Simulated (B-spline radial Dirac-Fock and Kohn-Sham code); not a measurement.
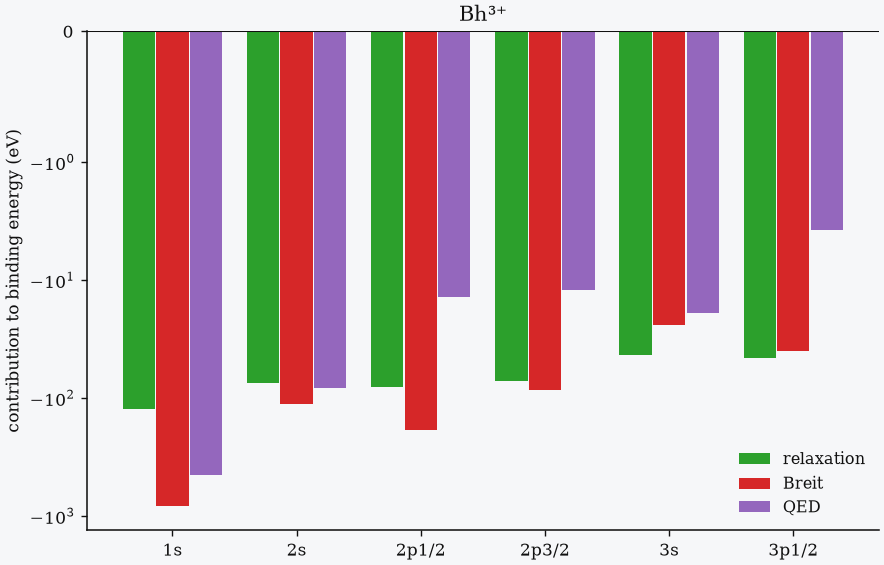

Figure. Bars give the relaxation, Breit and QED contributions (eV) to the binding energies of the deepest subshells, counted from the Koopmans value, on an axis that is logarithmic beyond ±1 eV. System: Bh³⁺ ([Rn] 5f14 6d4). Method: Dirac–Fock ΔSCF (average of configuration, Fermi nucleus, Breit and QED terms, no correlation) (computed with a B-spline radial atomic code). Open shells are averaged over j.

For 1s (bound by 168.87 keV) relaxation contributes −123 eV, the Breit interaction −828 eV and QED −445 eV, so Breit is the largest correction there. For 3p1/2 the three are −45.5 eV, −40 eV and −3.8 eV. Relaxation is largest in size for 1s.
